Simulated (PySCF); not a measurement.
C₂H₁₀B₂: geometry relaxation

The run: geometry relaxation of C₂H₁₀B₂ (diborane mono Et). Method and program: B3LYP-D3(BJ)/def2-SVP geometry optimisation from the GFN2-xTB point and Hessian, gas phase (PySCF 2.14.0).

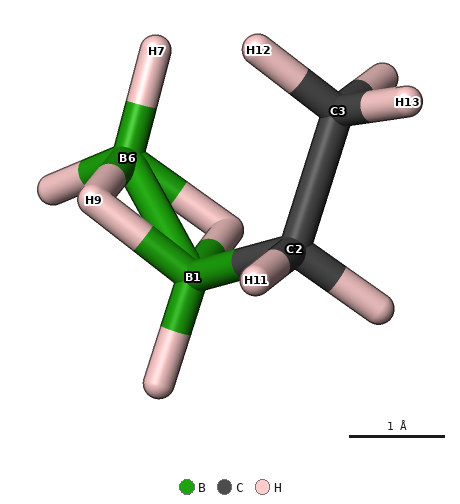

**Figure 1.** The starting structure (stick view, seen at a tilt; atoms are numbered from 1 in the order of the input). Bond lengths as drawn: B–B 1.82 Å, B–C 1.60 Å, B–H 1.17 to 1.33 Å, C–C 1.53 Å and C–H 1.09 Å.

**Summary**

```csv
quantity,value
outcome,converged
total energy,−131.843386 hartree
hardware,"1 CPU thread, shared host"
wall time,23 s
peak memory,0.52 GiB
```

**Input**
```
{"job": {"xc": "B3LYP", "basis": "def2-SVP", "kind": "refine"}, "charge": 0, "multiplicity": 1}
B      0.409280     0.815285    -0.557412
C     -1.065195     0.184476    -0.560417
C     -1.290938    -0.999640     0.380691
H      0.595155     1.724287    -1.281831
H      1.357208    -0.102034    -0.715112
B      1.788174     0.232421     0.469422
H      1.694658    -0.665815     1.218713
H      2.828902     0.771231     0.389757
H      0.838408     1.104237     0.666039
H     -1.321411    -0.131672    -1.576486
H     -1.792574     0.963745    -0.311927
H     -1.103175    -0.712227     1.413139
H     -2.315619    -1.362679     0.311827
H     -0.623559    -1.822078     0.131450
```

The first line tells a small driver script what to run in PySCF; the rest is the geometry in Å.

Launch command:
```bash
OMP_NUM_THREADS=1 python <driver script> task.json out
```

**The program's output**
```
step      E/eV     max force
  0     -3587.52846   1.0004
  1     -3587.63194   0.3651
  2     -3587.64041   0.1295
  3     -3587.64124   0.0342
  4     -3587.64126   0.0081
```

**Trajectory as extended XYZ (Å, eV, eV/Å), 5 frames, from step=0 to step=4**
```
14
Properties=species:S:1:pos:R:3:forces:R:3 step=0 energy=-3587.52846
B     0.4093    0.8153   -0.5574   -0.7630  -0.6020   0.2370
C    -1.0652    0.1845   -0.5604    0.6650  -0.3670   0.5640
C    -1.2909   -0.9996    0.3807   -0.0070   0.3530  -0.3060
H     0.5952    1.7243   -1.2818    0.4380   0.5530  -0.3170
H     1.3572   -0.1020   -0.7151    0.1900  -0.3460  -0.3580
B     1.7882    0.2324    0.4694   -0.4910   0.2850  -0.4340
H     1.6947   -0.6658    1.2187   -0.3360  -0.5740   0.3760
H     2.8289    0.7712    0.3898    0.5230   0.4640  -0.2080
H     0.8384    1.1042    0.6660   -0.0980   0.3250   0.4120
H    -1.3214   -0.1317   -1.5765    0.0330   0.0870  -0.4410
H    -1.7926    0.9637   -0.3119   -0.1170   0.4320  -0.0410
H    -1.1032   -0.7122    1.4131    0.0850   0.0090   0.4800
H    -2.3156   -1.3627    0.3118   -0.3840  -0.2120   0.0390
H    -0.6236   -1.8221    0.1315    0.2630  -0.4080  -0.0020
14
Properties=species:S:1:pos:R:3:forces:R:3 step=1 energy=-3587.63194
B     0.4045    0.8108   -0.5538   -0.0450   0.1460  -0.1440
C    -1.0385    0.1697   -0.5396   -0.1730   0.0580  -0.1070
C    -1.2940   -1.0132    0.3939    0.0290  -0.0950   0.0870
H     0.6613    1.7503   -1.2716   -0.0710  -0.0750   0.0370
H     1.3731   -0.1243   -0.7609   -0.1020   0.1830   0.1500
B     1.7544    0.2484    0.4404    0.2450  -0.1520   0.2240
H     1.6104   -0.6815    1.1924    0.0180   0.0420  -0.0290
H     2.8130    0.8132    0.3481   -0.0240  -0.0120   0.0010
H     0.8252    1.1414    0.6989    0.0360  -0.1360  -0.2160
H    -1.2801   -0.1146   -1.5844    0.0330   0.0360   0.0530
H    -1.7567    0.9864   -0.3195    0.0650  -0.0330  -0.0240
H    -1.1129   -0.7450    1.4487   -0.0030  -0.0110  -0.0360
H    -2.3314   -1.3790    0.3216    0.0160   0.0160  -0.0080
H    -0.6290   -1.8632    0.1638   -0.0230   0.0320   0.0120
14
Properties=species:S:1:pos:R:3:forces:R:3 step=2 energy=-3587.64041
B     0.3972    0.8136   -0.5608    0.1180  -0.0070   0.0530
C    -1.0461    0.1703   -0.5414   -0.0420   0.0230  -0.0420
C    -1.2960   -1.0160    0.3928    0.0020  -0.0310   0.0320
H     0.6494    1.7481   -1.2821   -0.0210  -0.0310   0.0200
H     1.3685   -0.1091   -0.7459    0.0130  -0.0130  -0.0150
B     1.7709    0.2432    0.4541   -0.0860   0.0140  -0.0470
H     1.6164   -0.6836    1.2055    0.0130   0.0290  -0.0210
H     2.8260    0.8117    0.3542   -0.0210  -0.0140   0.0040
H     0.8332    1.1352    0.6787   -0.0020   0.0160   0.0160
H    -1.2863   -0.1085   -1.5867    0.0070   0.0060   0.0290
H    -1.7585    0.9894   -0.3189    0.0170  -0.0200  -0.0040
H    -1.1103   -0.7490    1.4467   -0.0040  -0.0030  -0.0260
H    -2.3338   -1.3814    0.3233    0.0210   0.0100  -0.0010
H    -0.6315   -1.8644    0.1584   -0.0130   0.0210   0.0010
14
Properties=species:S:1:pos:R:3:forces:R:3 step=3 energy=-3587.64124
B     0.4007    0.8130   -0.5571   -0.0310  -0.0120  -0.0080
C    -1.0447    0.1703   -0.5421    0.0140   0.0000   0.0100
C    -1.2954   -1.0149    0.3943   -0.0020   0.0060  -0.0100
H     0.6458    1.7479   -1.2771    0.0080   0.0050  -0.0020
H     1.3693   -0.1086   -0.7498    0.0050  -0.0040  -0.0070
B     1.7665    0.2423    0.4506    0.0080   0.0060   0.0030
H     1.6171   -0.6849    1.1998   -0.0040  -0.0020   0.0010
H     2.8216    0.8098    0.3542   -0.0020   0.0000   0.0000
H     0.8316    1.1344    0.6814    0.0050   0.0050   0.0100
H    -1.2819   -0.1107   -1.5862   -0.0010   0.0000  -0.0060
H    -1.7571    0.9885   -0.3218   -0.0020   0.0030   0.0000
H    -1.1123   -0.7451    1.4468    0.0010   0.0000   0.0060
H    -2.3321   -1.3807    0.3228   -0.0020  -0.0030   0.0020
H    -0.6297   -1.8619    0.1621    0.0020  -0.0040   0.0010
14
Properties=species:S:1:pos:R:3:forces:R:3 step=4 energy=-3587.64126
B     0.4002    0.8122   -0.5581    0.0000   0.0050   0.0060
C    -1.0448    0.1702   -0.5417   -0.0010  -0.0020   0.0000
C    -1.2953   -1.0154    0.3938    0.0000   0.0010   0.0000
H     0.6469    1.7470   -1.2783    0.0000   0.0000   0.0000
H     1.3699   -0.1088   -0.7499    0.0030   0.0010   0.0040
B     1.7662    0.2433    0.4513    0.0010  -0.0070  -0.0030
H     1.6152   -0.6837    1.2007    0.0000   0.0000   0.0000
H     2.8217    0.8097    0.3547    0.0010   0.0010   0.0000
H     0.8327    1.1361    0.6814   -0.0050   0.0020  -0.0060
H    -1.2830   -0.1098   -1.5861    0.0000   0.0000   0.0000
H    -1.7567    0.9888   -0.3206    0.0000   0.0010   0.0000
H    -1.1110   -0.7465    1.4466    0.0000   0.0000   0.0000
H    -2.3324   -1.3808    0.3234    0.0000   0.0000   0.0000
H    -0.6304   -1.8628    0.1607    0.0010   0.0000   0.0000
```

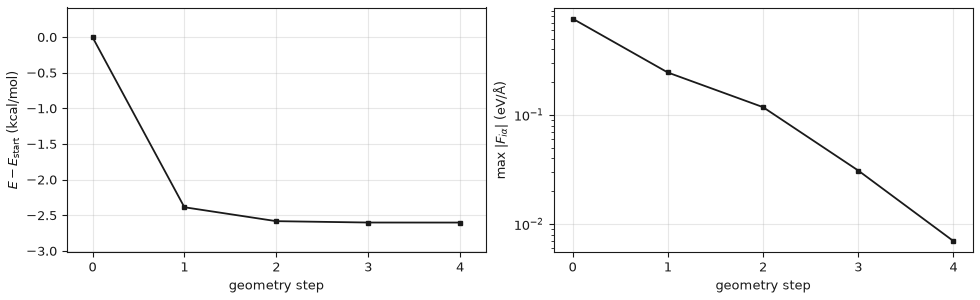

**Figure 2.** Progress of the relaxation, step by step (steps are counted from 0).

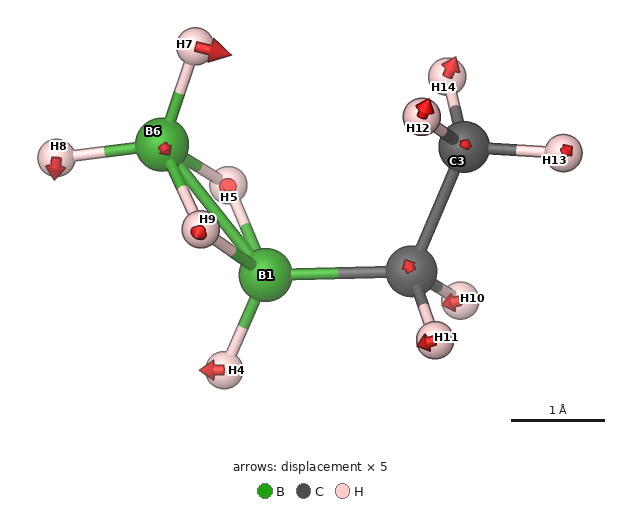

**Figure 3.** The starting structure with the displacements as red arrows, magnified 5 times (ball-and-stick view, seen at a tilt). The two geometries are laid on each other by the best rigid fit. The atom that moves furthest after the best rigid fit is H7 (0.083 Å). Largest moves by element: H 0.083 Å, C 0.031 Å, B 0.031 Å. Among the contacts that change: B1–H4 1.177 → 1.206 Å, B6–H7 1.173 → 1.202 Å, B1–B6 1.815 → 1.791 Å, B1–H5 1.328 → 1.351 Å. Among the angles that change: C2–B1–H4 116.6° → 120.5°, H7–B6–H8 117.7° → 121.6°, H5–B6–H9 93.9° → 97.4°. The energy falls by 2.60 kcal/mol in 4 geometry steps. The largest force component goes from 0.76 to 0.007 eV/Å. (Atoms are counted from 1 in the order of the input.)

Hardware used: one thread of Arm Neoverse V2. The machine was shared with other jobs.
